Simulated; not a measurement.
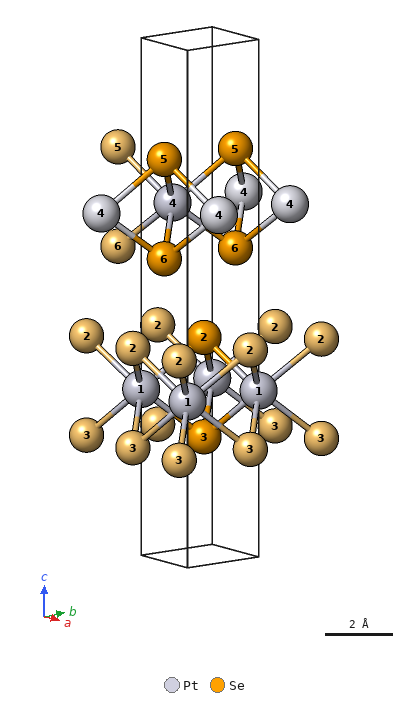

Fig. 1: The structure as given in the input (ball-and-stick view of the cell of the calculation, with the vacuum cut short, seen slightly off an axis; neighbours outside the cell are drawn fainter; atoms are numbered from 1 in the order of the input). An atom can appear more than once, as a periodic image. Near neighbours in the periodic cell (some may lie outside the picture): Pt has 6 Se at 2.53 to 2.57 Å; Se has 3 Pt at 2.53 to 2.57 Å.

**Run report: PtSe2, geometry relaxation (part 1 of 2)**

PtSe2 (slab, 6 atoms in the cell), computed with DFT PBE+D3(BJ), scalar-relativistic, plane waves, PAW, PAW set soft_1, no spin polarisation.

The input holds or restrains some coordinates. Forces given for the steps count only the free coordinates. Figures and captions count atoms from 1; the log counts them from 0 in places.

The input:
```yaml
crystal:
  lattice:
    - [3.5659183671, 0.0, 0.0]
    - [-1.7829591835, 3.0881758937, 0.0]
    - [0.0, 0.0, 23.5292621005]
  atoms:
    - { symbol: Pt, position: [0.0, 0.0, 0.2569393951] }
    - { symbol: Se, position: [0.3333333333, 0.6666666667, 0.319377064] }
    - { symbol: Se, position: [0.3333333333, 0.6666666667, 0.1912512165] }
    - { symbol: Pt, position: [0.1666666667, 0.3333333333, 0.4953327209] }
    - { symbol: Se, position: [0.5, 1.0, 0.5610195592] }
    - { symbol: Se, position: [0.5, 1.0, 0.4328933778] }
basis:
  ecutwfc: 420
kpoints:
  mp_grid: { grid: [9, 9, 1] }
hamiltonian:
  xc: pbe
  pseudopotentials: { kind: paw, paw: { folder: soft_1 } }
  dispersion: d3bj
scf:
  occupations: { method: gaussian, width: 0.1 }
output:
  forces: true
  eigenvalues: true
relax:
  adjacent_minimum: "off"
  f_tol: 0.003
  max_steps: 20
  constraints: [{ site: 2 }, { sites: [0, 1, 3, 4, 5], fix: xy }]
efield:
  axis: 3
  dipole_correction: true
  ramp_width: 0.04
```

Machine: 1 thread of Arm Neoverse V2, 24 GiB of memory available, shared host.

Launched with:
```bash
dft run input.yaml --threads 1 --pin off --max-ram 3072MiB --backend cpu --events-out ev --progress --plain --runs-dir out
```

The program's output:
```
Engine: dft, aarch64-unknown-linux-gnu
Pseudopotentials: kind: paw
Pseudopotential: Pt, paw, valence charge 18, recommended cutoff 420 eV (normal), [file]
Pseudopotential: Se, paw, valence charge 16, recommended cutoff 420 eV (normal), [file]
Functional definition: PBE
  parameter kappa = 0.804
  parameter beta = 0.06672455060314922
  exchange = pbe_x(kappa = kappa, mu = beta*pi^2/3)
  correlation = pbe_c(beta = beta)
Crystal: 6 atoms, lattice volume = 259.109 Å³
Basis set: ecut = 420 eV, 5017 PW (Γ), exchange–correlation on 48×48×320 points (8 copies of the dense FFT grid, shifted against one another)
Bands: 60, of which v1, the nominal top of the filled ones, is band 50 counted from 1 (49 counted from 0)
Symmetry: 2 space group operations
Space group: Cm (ITA 8), of the structure as read, at distance tolerance 6.4e-5 Å
k-points: 25 of 81 (time reversal used)
Non-local potential: Pt, projectors of the file, l = 0: 3, l = 1: 2, l = 2: 2, l = 3: 1
Non-local potential: Se, projectors of the file, l = 0: 2, l = 1: 2, l = 2: 3, l = 3: 1
PAW form: soft (Blöchl's): semilocal exchange-correlation on the pseudo side does not see the compensation charge
PAW one-centre angular grid: Pt, 590 points (default); XC on 64 Gauss nodes
PAW one-centre angular grid: Se, 590 points (default); XC on 64 Gauss nodes
Initial density: superposition of atomic densities (neutral atoms: chi_scale 0, normalization atom)
Initial wavefunctions: pseudopotential atomic-orbital guess
Functional: x = pbe(κ = 0.804, μ = 0.2195149727645171), c = pbe(β = 0.06672455060314922)
SCF iter   1: F=—  HF=-46928.783551 eV  |F-HF|=—  |Δ(HF+E_count)|=         —  Δρ=4.40e-2  dr2=5.86e0  ethr=3.10e-3  p=-0.000 e·Å  D=-2.56e-5 V/Å  ΔV_dip=0.00 eV  dr2_dipole=2.97e-4  V_vac-E_F(+/−)=4.60/4.60 eV  ⟨swp⟩=8.0  Hψ=5941  notcnv=0  defer=11
efield: sawtooth ramp at fractional position 0.8561 (placed from the atoms, in the widest stretch of the axis that holds none; the zero of the levels goes with the place), width 0.0400; the density the first Hamiltonian is built on has a dipole p = -0.000 e·Å; the dipole correction subtracts the counter field D = -2.56e-5 V/Å, which shifts the + side's vacuum level by +0.00 eV against the − side's; the planar-averaged density in the ramp window peaks in size at 3.6e-5 e/Å³
preconditioner: auto → LDOS  [metal: Δε(μ)=0.041 eV  Ē_g=9.137 eV  σ=0.100 eV  W_gap=0.23  n_scr=70 (ndim 8)  ℏωp=15.3 eV  f_vac=0.502  D(μ)=3.58/eV (n_scr^D=10)  β→1.0]
SCF iter   2: F=—  HF=-46928.175439 eV  |F-HF|=—  |Δ(HF+E_count)|=   6.08e-1  Δρ=2.23e-2  dr2=1.27e0  ethr=3.10e-3  p=-0.001 e·Å  D=-3.56e-4 V/Å  ΔV_dip=0.01 eV  dr2_dipole=2.55e-3  V_vac-E_F(+/−)=4.87/4.86 eV  ⟨swp⟩=2.7  Hψ=3166  notcnv=0  defer=75
SCF iter   3: F=—  HF=-46927.813943 eV  |F-HF|=—  |Δ(HF+E_count)|=   3.61e-1  Δρ=6.61e-3  dr2=1.51e-1  ethr=1.27e-3  p=-0.000 e·Å  D=-1.14e-4 V/Å  ΔV_dip=0.00 eV  dr2_dipole=3.31e-4  V_vac-E_F(+/−)=4.89/4.89 eV  ⟨swp⟩=2.5  Hψ=2886  notcnv=0  defer=78
SCF iter   4: F=—  HF=-46927.774703 eV  |F-HF|=—  |Δ(HF+E_count)|=   3.92e-2  Δρ=1.37e-3  dr2=9.32e-3  ethr=1.51e-4  p=0.000 e·Å  D=2.26e-5 V/Å  ΔV_dip=-0.00 eV  dr2_dipole=6.15e-6  V_vac-E_F(+/−)=4.83/4.83 eV  ⟨swp⟩=2.0  Hψ=2267  notcnv=0  defer=87
SCF iter   5: F=—  HF=-46927.773015 eV  |F-HF|=—  |Δ(HF+E_count)|=   1.69e-3  Δρ=3.14e-4  dr2=2.46e-4  ethr=9.32e-6  p=-0.000 e·Å  D=-2.11e-6 V/Å  ΔV_dip=0.00 eV  dr2_dipole=6.89e-7  V_vac-E_F(+/−)=4.85/4.85 eV  ⟨swp⟩=2.0  Hψ=1930  notcnv=0  defer=87
SCF iter   6: F=—  HF=-46927.773081 eV  |F-HF|=—  |Δ(HF+E_count)|=   6.59e-5  Δρ=6.45e-5  dr2=2.40e-5  ethr=2.46e-7  p=-0.000 e·Å  D=-1.29e-6 V/Å  ΔV_dip=0.00 eV  dr2_dipole=1.10e-8  V_vac-E_F(+/−)=4.84/4.84 eV  ⟨swp⟩=3.0  Hψ=2707  notcnv=0  defer=85
SCF iter   7: F=—  HF=-46927.773118 eV  |F-HF|=—  |Δ(HF+E_count)|=   3.67e-5  Δρ=1.30e-5  dr2=6.06e-7  ethr=2.40e-8  p=-0.000 e·Å  D=-1.63e-5 V/Å  ΔV_dip=0.00 eV  dr2_dipole=8.03e-9  V_vac-E_F(+/−)=4.84/4.84 eV  ⟨swp⟩=2.1  Hψ=1973  notcnv=0  defer=85
iter 8 did not close the SCF: its close was put off until two iterations running show no level that it waits for move by more than its bar (scf_convergence_deferred on its scf_iter line)
SCF iter   8: F=-46927.773118 eV  HF=-46927.773118 eV  |F-HF|=1.89e-8  |Δ(HF+E_count)|=   1.91e-7  Δρ=3.21e-6  dr2=2.97e-8  ethr=2.25e-10  p=-0.000 e·Å  D=-1.23e-5 V/Å  ΔV_dip=0.00 eV  dr2_dipole=2.65e-11  V_vac-E_F(+/−)=4.84/4.84 eV  ⟨swp⟩=15.3  Hψ=7798  notcnv=0
iter 9 did not close the SCF: its close was put off until two iterations running show no level that it waits for move by more than its bar (scf_convergence_deferred on its scf_iter line)
SCF iter   9: F=-46927.773118 eV  HF=-46927.773118 eV  |F-HF|=4.53e-9  |Δ(HF+E_count)|=   2.86e-8  Δρ=9.56e-7  dr2=3.91e-9  ethr=2.97e-11  p=-0.000 e·Å  D=-1.59e-5 V/Å  ΔV_dip=0.00 eV  dr2_dipole=1.90e-12  V_vac-E_F(+/−)=4.84/4.84 eV  ⟨swp⟩=4.6  Hψ=5674  notcnv=0
SCF iter  10: F=-46927.773118 eV  HF=-46927.773118 eV  |F-HF|=2.26e-10  |Δ(HF+E_count)|=   5.76e-9  Δρ=3.18e-7  dr2=6.38e-10  ethr=3.91e-12  p=-0.000 e·Å  D=-1.52e-5 V/Å  ΔV_dip=0.00 eV  dr2_dipole=7.36e-12  V_vac-E_F(+/−)=4.84/4.84 eV  ⟨swp⟩=4.0  Hψ=4154  notcnv=0
SCF 1 converged in 10 iterations: F = -46927.773118 eV  dr2 = 6.38e-10
  greatest PAW one-centre occupation: 1.000 electrons in one spin orbital (limit 2), on the Pt atom at site 0 (counted from 0), in its partial waves of l = 0
relax step   1: F+E_penalty+E_count = -46927.77311795 eV  Δ(F+E_penalty+E_count) = +0.000e0 eV  max|allowed force component| = 6.691e-2 eV/Å  Δτ_max = 0.0000 Å  (10 SCF iters, dr2 threshold 2.25e-7 eV, accepted)
Initial density: handed on by an earlier stage of this run
Initial wavefunctions: those handed on with the density
iter 1 solved again at ethr=2.55e-5 eV; its pass at ethr=3.10e-3 eV (dr2=2.55e-2 eV) is discarded
SCF iter   1: F=—  HF=-46927.778534 eV  |F-HF|=—  |Δ(HF+E_count)|=         —  Δρ=6.24e-3  dr2=2.41e-2  ethr=2.55e-5  p=-0.000 e·Å  D=-1.08e-6 V/Å  ΔV_dip=0.00 eV  dr2_dipole=1.48e-4  V_vac-E_F(+/−)=4.84/4.84 eV  ⟨swp⟩=2.0  Hψ=4976  notcnv=0  defer=84
efield: sawtooth ramp at fractional position 0.8561 (handed on by an earlier solve), width 0.0400; the density the first Hamiltonian is built on has a dipole p = -0.000 e·Å; the dipole correction subtracts the counter field D = -1.08e-6 V/Å, which shifts the + side's vacuum level by +0.00 eV against the − side's; the planar-averaged density in the ramp window peaks in size at 2.2e-5 e/Å³
preconditioner: auto → LDOS  [metal: Δε(μ)=0.018 eV  Ē_g=9.215 eV  σ=0.100 eV  W_gap=0.10  n_scr=70 (ndim 8)  ℏωp=15.3 eV  f_vac=0.501  D(μ)=3.12/eV (n_scr^D=10)  β→1.0]
SCF iter   2: F=—  HF=-46927.776244 eV  |F-HF|=—  |Δ(HF+E_count)|=   2.29e-3  Δρ=8.76e-4  dr2=4.10e-3  ethr=2.41e-5  p=-0.000 e·Å  D=-2.52e-4 V/Å  ΔV_dip=0.01 eV  dr2_dipole=3.37e-4  V_vac-E_F(+/−)=4.84/4.83 eV  ⟨swp⟩=2.0  Hψ=2612  notcnv=0  defer=84
SCF iter   3: F=—  HF=-46927.775548 eV  |F-HF|=—  |Δ(HF+E_count)|=   6.96e-4  Δρ=3.36e-4  dr2=4.90e-4  ethr=4.10e-6  p=-0.000 e·Å  D=-1.82e-4 V/Å  ΔV_dip=0.00 eV  dr2_dipole=4.30e-6  V_vac-E_F(+/−)=4.84/4.83 eV  ⟨swp⟩=2.0  Hψ=2614  notcnv=0  defer=84
SCF iter   4: F=—  HF=-46927.775414 eV  |F-HF|=—  |Δ(HF+E_count)|=   1.34e-4  Δρ=5.82e-5  dr2=1.41e-5  ethr=4.90e-7  p=-0.000 e·Å  D=-1.43e-4 V/Å  ΔV_dip=0.00 eV  dr2_dipole=1.37e-6  V_vac-E_F(+/−)=4.83/4.83 eV  ⟨swp⟩=2.2  Hψ=2607  notcnv=0  defer=84
SCF iter   5: F=—  HF=-46927.775441 eV  |F-HF|=—  |Δ(HF+E_count)|=   2.72e-5  Δρ=1.40e-5  dr2=4.75e-7  ethr=1.41e-8  p=-0.000 e·Å  D=-9.02e-5 V/Å  ΔV_dip=0.00 eV  dr2_dipole=1.26e-8  V_vac-E_F(+/−)=4.83/4.83 eV  ⟨swp⟩=2.9  Hψ=2820  notcnv=0  defer=84
iter 6 did not close the SCF: its close was put off until two iterations running show no level that it waits for move by more than its bar (scf_convergence_deferred on its scf_iter line)
SCF iter   6: F=-46927.775442 eV  HF=-46927.775442 eV  |F-HF|=6.47e-8  |Δ(HF+E_count)|=   3.15e-7  Δρ=3.63e-6  dr2=5.22e-8  ethr=2.80e-10  p=-0.000 e·Å  D=-9.08e-5 V/Å  ΔV_dip=0.00 eV  dr2_dipole=2.26e-11  V_vac-E_F(+/−)=4.83/4.83 eV  ⟨swp⟩=13.8  Hψ=7313  notcnv=0
iter 7 did not close the SCF: its close was put off until two iterations running show no level that it waits for move by more than its bar (scf_convergence_deferred on its scf_iter line)
SCF iter   7: F=-46927.775442 eV  HF=-46927.775442 eV  |F-HF|=6.29e-9  |Δ(HF+E_count)|=   7.60e-8  Δρ=1.45e-6  dr2=7.51e-9  ethr=5.22e-11  p=-0.000 e·Å  D=-8.80e-5 V/Å  ΔV_dip=0.00 eV  dr2_dipole=3.27e-10  V_vac-E_F(+/−)=4.83/4.83 eV  ⟨swp⟩=4.4  Hψ=5123  notcnv=0
SCF iter   8: F=-46927.775442 eV  HF=-46927.775442 eV  |F-HF|=1.82e-10  |Δ(HF+E_count)|=   9.50e-9  Δρ=3.62e-7  dr2=5.70e-10  ethr=7.51e-12  p=-0.000 e·Å  D=-8.73e-5 V/Å  ΔV_dip=0.00 eV  dr2_dipole=3.06e-12  V_vac-E_F(+/−)=4.83/4.83 eV  ⟨swp⟩=4.4  Hψ=4642  notcnv=0
SCF 2 converged in 8 iterations: F = -46927.775442 eV  dr2 = 5.70e-10
relax step   2: F+E_penalty+E_count = -46927.77544178 eV  Δ(F+E_penalty+E_count) = -2.324e-3 eV  max|allowed force component| = 2.866e-2 eV/Å  Δτ_max = 0.0759 Å  (8 SCF iters, dr2 threshold 2.80e-7 eV, accepted)
SCF iter   1: F=—  HF=-46927.775660 eV  |F-HF|=—  |Δ(HF+E_count)|=         —  Δρ=1.06e-3  dr2=7.87e-4  ethr=6.69e-6  p=-0.000 e·Å  D=-9.04e-5 V/Å  ΔV_dip=0.00 eV  dr2_dipole=6.43e-5  V_vac-E_F(+/−)=4.83/4.83 eV  ⟨swp⟩=2.3  Hψ=2669  notcnv=0  defer=84
efield: sawtooth ramp at fractional position 0.8561 (handed on by an earlier solve), width 0.0400; the density the first Hamiltonian is built on has a dipole p = -0.000 e·Å; the dipole correction subtracts the counter field D = -9.04e-5 V/Å, which shifts the + side's vacuum level by +0.00 eV against the − side's; the planar-averaged density in the ramp window peaks in size at 2.6e-5 e/Å³
preconditioner: auto → LDOS  [metal: Δε(μ)=0.019 eV  Ē_g=9.216 eV  σ=0.100 eV  W_gap=0.10  n_scr=70 (ndim 8)  ℏωp=15.3 eV  f_vac=0.502  D(μ)=3.17/eV (n_scr^D=10)  β→1.0]
SCF iter   2: F=—  HF=-46927.775583 eV  |F-HF|=—  |Δ(HF+E_count)|=   7.64e-5  Δρ=1.39e-4  dr2=1.18e-4  ethr=7.87e-7  p=0.000 e·Å  D=2.51e-5 V/Å  ΔV_dip=-0.00 eV  dr2_dipole=4.49e-6  V_vac-E_F(+/−)=4.83/4.83 eV  ⟨swp⟩=2.0  Hψ=2940  notcnv=0  defer=84
SCF iter   3: F=—  HF=-46927.775571 eV  |F-HF|=—  |Δ(HF+E_count)|=   1.27e-5  Δρ=5.72e-5  dr2=1.82e-5  ethr=1.18e-7  p=0.000 e·Å  D=6.92e-5 V/Å  ΔV_dip=-0.00 eV  dr2_dipole=2.55e-7  V_vac-E_F(+/−)=4.83/4.83 eV  ⟨swp⟩=2.0  Hψ=2590  notcnv=0  defer=84
SCF iter   4: F=—  HF=-46927.775600 eV  |F-HF|=—  |Δ(HF+E_count)|=   2.88e-5  Δρ=9.01e-6  dr2=4.47e-7  ethr=1.82e-8  p=0.000 e·Å  D=1.39e-5 V/Å  ΔV_dip=-0.00 eV  dr2_dipole=2.39e-8  V_vac-E_F(+/−)=4.83/4.83 eV  ⟨swp⟩=2.2  Hψ=2597  notcnv=0  defer=84
SCF iter   5: F=-46927.775600 eV  HF=-46927.775600 eV  |F-HF|=1.11e-8  |Δ(HF+E_count)|=   5.76e-8  Δρ=2.73e-6  dr2=2.33e-8  ethr=5.13e-11  p=0.000 e·Å  D=1.04e-5 V/Å  ΔV_dip=-0.00 eV  dr2_dipole=6.98e-10  V_vac-E_F(+/−)=4.83/4.83 eV  ⟨swp⟩=13.4  Hψ=7509  notcnv=0
SCF 3 converged in 5 iterations: F = -46927.775600 eV  dr2 = 2.33e-8
relax step   3: F+E_penalty+E_count = -46927.77559952 eV  Δ(F+E_penalty+E_count) = -1.577e-4 eV  max|allowed force component| = 7.234e-3 eV/Å  Δτ_max = 0.0124 Å  (5 SCF iters, dr2 threshold 5.13e-8 eV, accepted)
SCF iter   1: F=—  HF=-46927.775566 eV  |F-HF|=—  |Δ(HF+E_count)|=         —  Δρ=6.30e-5  dr2=6.76e-6  ethr=3.21e-8  p=0.000 e·Å  D=1.06e-5 V/Å  ΔV_dip=-0.00 eV  dr2_dipole=9.55e-7  V_vac-E_F(+/−)=4.83/4.83 eV  ⟨swp⟩=2.0  Hψ=2487  notcnv=0
efield: sawtooth ramp at fractional position 0.8561 (handed on by an earlier solve), width 0.0400; the density the first Hamiltonian is built on has a dipole p = 0.000 e·Å; the dipole correction subtracts the counter field D = 1.06e-5 V/Å, which shifts the + side's vacuum level by -0.00 eV against the − side's; the planar-averaged density in the ramp window peaks in size at 2.5e-5 e/Å³
preconditioner: auto → LDOS  [metal: Δε(μ)=0.019 eV  Ē_g=9.215 eV  σ=0.100 eV  W_gap=0.11  n_scr=70 (ndim 8)  ℏωp=15.3 eV  f_vac=0.502  D(μ)=3.17/eV (n_scr^D=10)  β→1.0]
SCF iter   2: F=—  HF=-46927.775604 eV  |F-HF|=—  |Δ(HF+E_count)|=   3.75e-5  Δρ=9.33e-6  dr2=4.15e-7  ethr=6.76e-9  p=0.000 e·Å  D=1.34e-6 V/Å  ΔV_dip=-0.00 eV  dr2_dipole=1.08e-9  V_vac-E_F(+/−)=4.83/4.83 eV  ⟨swp⟩=2.2  Hψ=2152  notcnv=0
SCF iter   3: F=—  HF=-46927.775604 eV  |F-HF|=—  |Δ(HF+E_count)|=   1.77e-8  Δρ=4.08e-6  dr2=1.00e-7  ethr=4.15e-10  p=-0.000 e·Å  D=-5.02e-6 V/Å  ΔV_dip=0.00 eV  dr2_dipole=1.28e-9  V_vac-E_F(+/−)=4.83/4.83 eV  ⟨swp⟩=2.0  Hψ=2592  notcnv=0
SCF iter   4: F=-46927.775604 eV  HF=-46927.775604 eV  |F-HF|=2.47e-10  |Δ(HF+E_count)|=   1.10e-8  Δρ=4.78e-7  dr2=1.00e-9  ethr=9.00e-12  p=0.000 e·Å  D=3.81e-7 V/Å  ΔV_dip=-0.00 eV  dr2_dipole=2.77e-11  V_vac-E_F(+/−)=4.83/4.83 eV  ⟨swp⟩=7.9  Hψ=7585  notcnv=0
SCF 4 converged in 4 iterations: F = -46927.775604 eV  dr2 = 1.00e-9
relax step   4: F+E_penalty+E_count = -46927.77560364 eV  Δ(F+E_penalty+E_count) = -4.120e-6 eV  max|allowed force component| = 4.076e-3 eV/Å  Δτ_max = 0.0008 Å  (4 SCF iters, accepted)
```
